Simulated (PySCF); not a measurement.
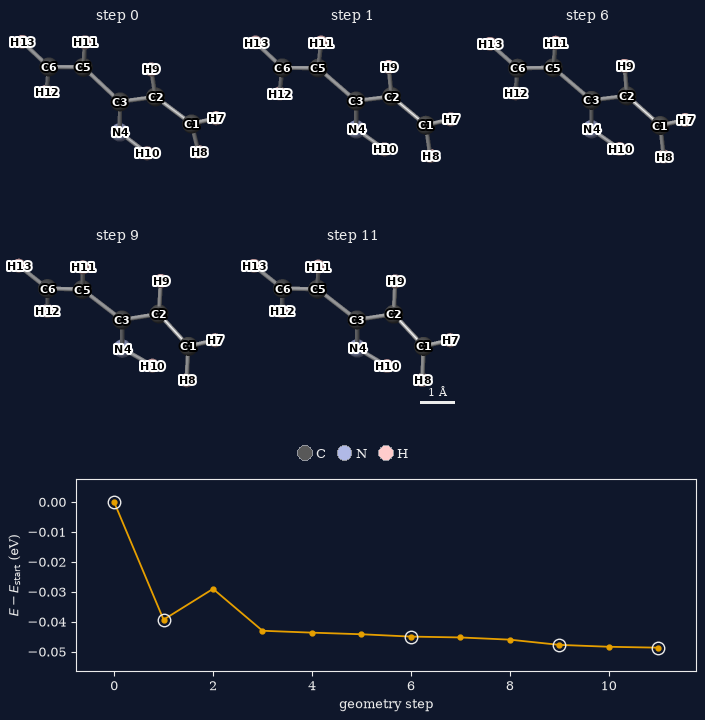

Frames of a relaxation of C5H7N, marked on the history of the run. The picture is a ball-and-stick view, seen from a free direction.

The start comes from MMFF94s.

Level of theory: PySCF, PBE0-D3(BJ)/def2-SVP geometry optimisation, gas phase. 

**Describe the path.**

H8 moves most after the best rigid fit: 0.52 Å. By element the largest moves are H 0.52 Å, N 0.17 Å, C 0.17 Å. Some distances before and after: C3–N4 1.291 → 1.278 Å, C1–H8 1.083 → 1.095 Å, C5–H11 1.083 → 1.095 Å, C2–H9 1.086 → 1.096 Å. Bond angles that change, for instance: C2–C3–C5 113.3° → 115.4°, C3–C5–H11 118.8° → 116.7°, C2–C1–H8 123.7° → 121.6°. Among other motions, groups turn about C2–C3 by about 25°. Over 11 geometry steps the energy falls by 0.049 eV. Cost: 57 s on 1 thread of Intel(R) Xeon(R) Platinum 8375C CPU @ 2.90GHz (shared host). From step 0 to 1: H8 moves most (0.19 Å), energy −0.039 eV. From step 1 to 6: H atoms move most (0.05 Å), energy −0.006 eV. From step 6 to 9: H atoms move most (0.31 Å), energy −0.003 eV. From step 9 to 11: H8 moves most (0.03 Å), energy −0.001 eV.
